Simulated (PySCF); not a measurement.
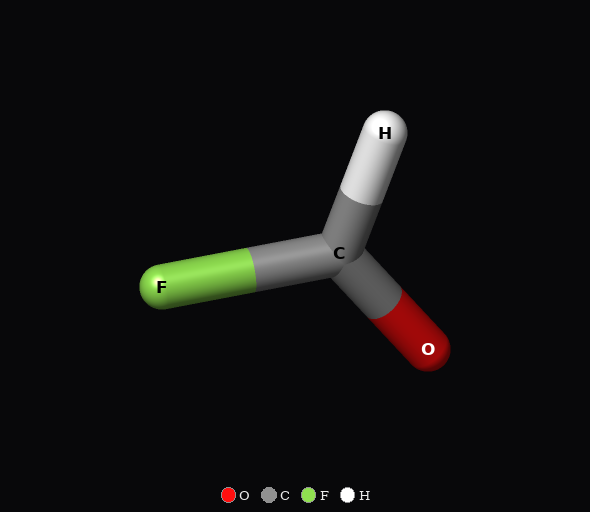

Geometry: a frame of a GFN2-xTB molecular-dynamics simulation, not a minimum. Method: PBE0/def2-SVPD, gas phase (PySCF 2.14.0). Excitations: vertical, linear response.

Predict the main results.

The species is CHFO (`O=CF`).
- dipole moment: 2.12 D
- HOMO energy (Kohn–Sham orbital): −9.74 eV
- LUMO energy (Kohn–Sham orbital): −1.27 eV
- HOMO–LUMO gap: 8.48 eV
- mean static polarisability: 17.8 bohr³
- lowest vertical singlet excitation: 5.91 eV
- its oscillator strength: 0.002
- brightest of the 5 lowest singlets: 10.30 eV
- its oscillator strength: 0.14

Cost: the TDDFT PBE0/def2-SVPD run behind this (4 atoms in its input) needed 7 s of wall time on one thread of Intel Xeon at 2.5 GHz, with a peak memory of 0.32 GiB. The host was shared, so the time is rough.
